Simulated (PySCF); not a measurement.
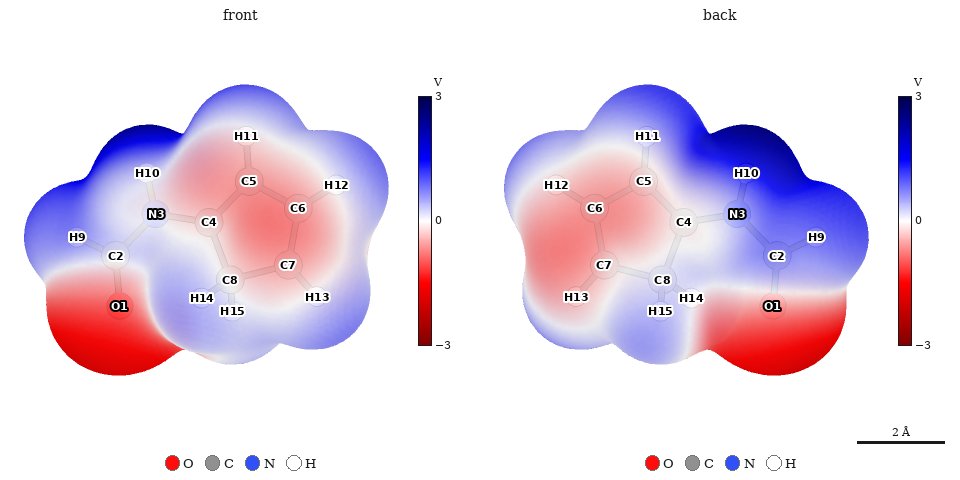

*C6H7NO. The electrostatic potential painted on the density surface at 0.002 e/bohr³, seen from the front and from behind; red is negative and blue positive.*

Geometry: GFN2-xTB, NEB image 0 of 0 to 8.

Level of theory: PBE0/pcSseg-1, SCF density, gas phase, non-relativistic (PySCF 2.14.0).

Input

```
{"job": {"kind": "nmr", "xc": "PBE0", "basis": "pcSseg-1", "pop": false}, "charge": 0, "multiplicity": 1}
O     -2.090900    -0.431600     1.802400
C     -2.421700    -0.326100     0.648800
N     -1.596000    -0.113900    -0.404900
C     -0.215800     0.019900    -0.345500
C      0.614500     0.229000    -1.388400
C      1.966700     0.308000    -0.893700
C      1.969300     0.149800     0.438400
C      0.573100    -0.050000     0.921500
H     -3.476500    -0.395500     0.321000
H     -1.999600    -0.043100    -1.328600
H      0.336500     0.324000    -2.422800
H      2.821200     0.470000    -1.525800
H      2.819000     0.157400     1.094600
H      0.259600     0.716300     1.632300
H      0.436200    -1.006300     1.429000
```

Command:

```sh
OMP_NUM_THREADS=1 python probes_run.py task.json out
```

> Where is the surface potential most negative and most positive?

The most negative region (about −1.8 V) lies over O1, the most positive (about +2.5 V) over H10. O1 is a likely acceptor of a hydrogen bond.

Run time: the PBE0/pcSseg-1 NMR shielding run behind this (15 atoms in its input) took 78 s on one thread (processor not recorded).
